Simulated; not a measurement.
Single-point calculation, with input and output: MoSi₂

System: MoSi₂ (I4/mmm, 3 atoms in the cell).
Method: DFT, PBE, plane waves, PAW.

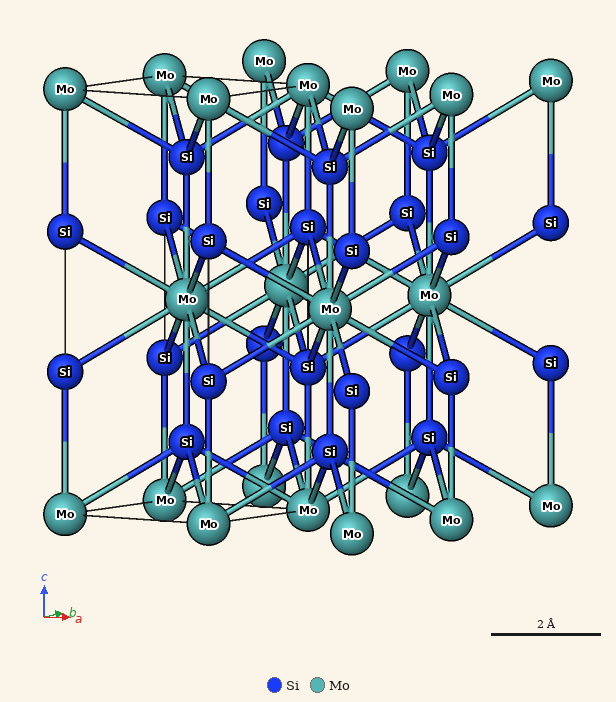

Fig. 1: The input geometry (ball-and-stick view of the cell 2 times as large as that of the calculation, set on its symmetry axes, repeated 2 × 2 × 1, seen at an oblique angle).

### What the run reported

| quantity | value |
| --- | --- |
| outcome | refused by the program |
| space group (tolerance 0.01 Å) | I4/mmm (139) |
| hardware | 1 thread of Intel Xeon (Granite Rapids), 64 GiB of memory available, shared host |

### What went wrong

A setting was made wrong on purpose: a density cutoff under the waves' (`basis.ecutrho_ratio`). The density grid cannot represent the products of the waves. The program refused the input: “invalid value for `basis.ecutrho_ratio`: must be in [1, 1024]; got 0”

### Input
```yaml
crystal:
  lattice:
    - [-1.6084159349, 1.6084159349, 3.9365726644]
    - [1.6084159349, -1.6084159349, 3.9365726644]
    - [1.6084159349, 1.6084159349, -3.9365726644]
  atoms:
    - { symbol: Si, position: [0.3351023399, 0.3351023399, 0.0] }
    - { symbol: Si, position: [0.6648976601, 0.6648976601, 0.0] }
    - { symbol: Mo, position: [0.0, 0.0, 0.0] }
kpoints:
  mp_grid: { grid: [16, 16, 16] }
scf:
  occupations: { method: fermi_dirac, width: 0.05 }
  max_iter: 50
hamiltonian:
  xc: pbe
  pseudopotentials: { kind: paw }
output:
  forces: true
  stress: true
  eigenvalues: true
  efg: { contact_densities: true }
  populations: true
basis:
  ecutrho_ratio: 0
```

Command:
```bash
dft run input.yaml --threads 1 --pin off --max-ram 3072MiB --backend cpu --events-out ev --progress --plain --runs-dir out
```

### What the program printed
```
Error: invalid value for `basis.ecutrho_ratio`: must be in [1, 1024]; got 0
```

The run behind this (3 atoms in its input) lasted 0.07 s of wall time on one thread of Intel Xeon 6975P-C (Granite Rapids). The machine was shared, and the program was a development build.
